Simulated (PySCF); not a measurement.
| atom | x (Å) | y (Å) | z (Å) |
| --- | --- | --- | --- |
| F | -2.5333 | 2.0141 | 0.0439 |
| C | -1.4415 | 1.2829 | 0.3305 |
| C | -1.7499 | -0.1652 | 0.2071 |
| C | -0.7956 | -1.0543 | -0.0567 |
| F | -1.0949 | -2.3547 | -0.2539 |
| C | 0.6199 | -0.8520 | -0.2111 |
| N | 1.2012 | 0.3980 | -0.2107 |
| C | 2.5231 | 0.2879 | -0.2708 |
| S | 3.0356 | -1.3987 | -0.3631 |
| N | 1.4165 | -1.8501 | -0.4102 |
| H | -1.2115 | 1.4596 | 1.4251 |
| H | -0.6019 | 1.4537 | -0.2865 |
| H | -2.7601 | -0.5599 | 0.2561 |
| H | 3.1262 | 1.1144 | -0.0837 |

Geometry: GFN2-xTB, MD frame at 250 fs, 200 K.

The calculation used PBE0/pcSseg-1, SCF density, gas phase, non-relativistic in PySCF 2.14.0.

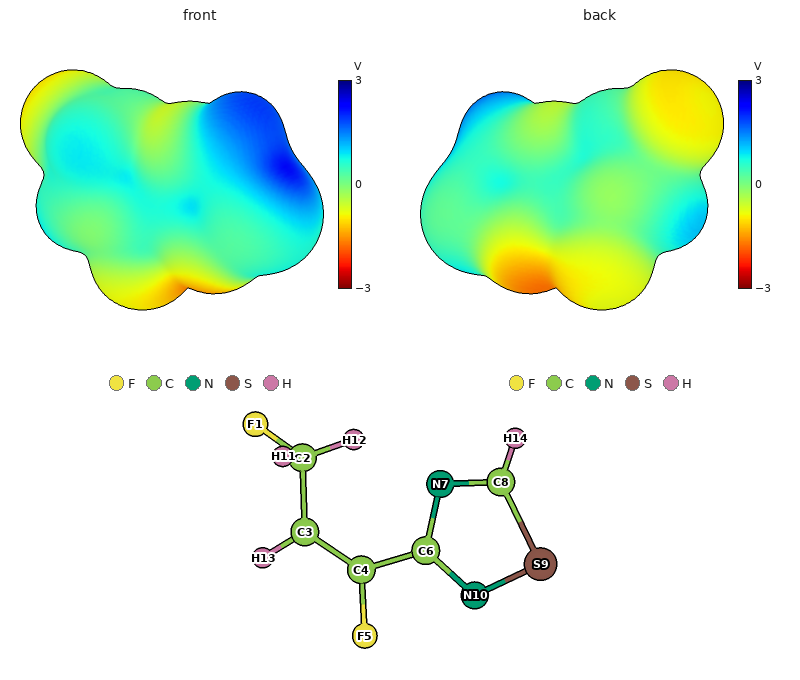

C5H4F2N2S. The molecular electrostatic potential painted on the density surface at 0.002 e/bohr³, seen from the front and from behind; red is negative and blue positive. The bare structure is drawn below in the same view.

Question: Describe the electrostatic potential map.

Answer: The most negative region (about −1.7 V) lies over N10, the most positive (about +2.1 V) over C8 and S9. N10 is a likely acceptor of a hydrogen bond.

Question: How polar is the molecule by this calculation?

Answer: Its dipole moment is 3.58 D.

Cost: the PBE0/pcSseg-1 NMR shielding run behind this (14 atoms in its input) took 1.7 min on one thread (processor not recorded).
